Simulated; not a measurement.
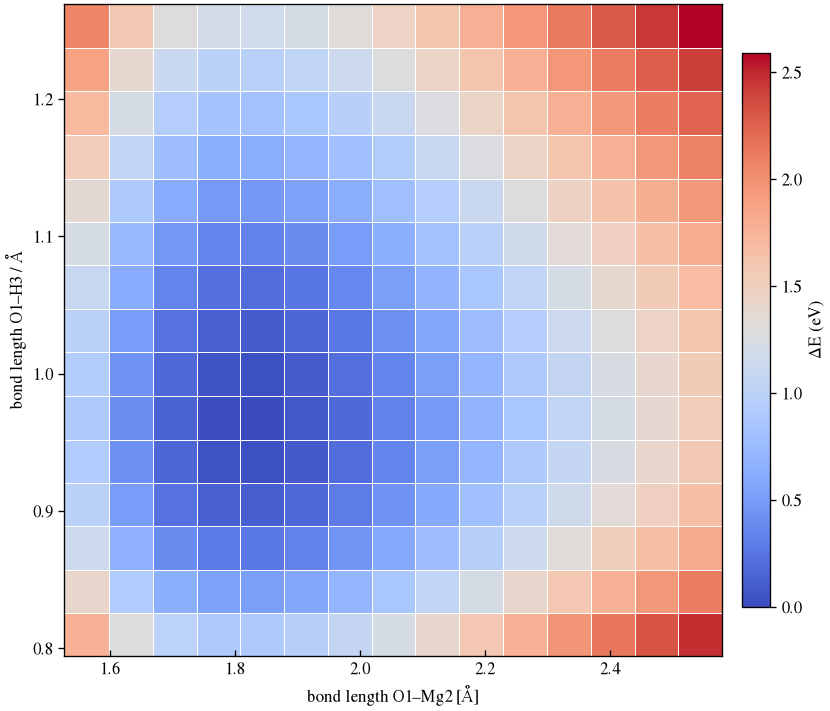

Energy landscape of HMgO, SMILES [OH][Mg], spin multiplicity 2. The first coordinate is: bond length O1–Mg2; the second: bond length O1–H3. Nothing is relaxed (all other coordinates rigid). Grid: 15 × 15 points. Points are written as (first, second). Energies are in eV, from the lowest grid point. Computed with UKS PBE-D4/def2-TZVP.

The picture shows one coloured cell a grid point. 

### What does the map say about the system?

The lowest grid point is at (1.844 Å, 0.968 Å). It is the only kind of minimum in the scanned range. The highest grid point, (2.545 Å, 1.253 Å), lies 2.59 eV above the lowest. Round the minimum the two coordinates are nearly uncoupled.

The input of one point:

```yaml
crystal:
  periodic: [false, false, false]
  atoms:
    - { symbol: O, position_ang: [-0.264126, -0.311956, -0.18308] }
    - { symbol: Mg, position_ang: [1.2951, 0.08178, 0.719208] }
    - { symbol: H, position_ang: [-1.023051, 0.17284, -0.538086] }
magnetization:
  spin_polarized: true
  initial_magnetization: 1
basis:
  gaussian: { orbitals: def2-TZVP }
hamiltonian:
  xc: pbe
  dispersion: d4
output:
  forces: true
```

Each point was launched as `dft run input.yaml --threads 1 --pin off --max-ram 2560MiB --backend cpu --events-out ev --progress --plain --runs-dir out`. Time for the 225 points that were run: 8.4 min on 1 thread of Arm Neoverse V2, on a shared host.
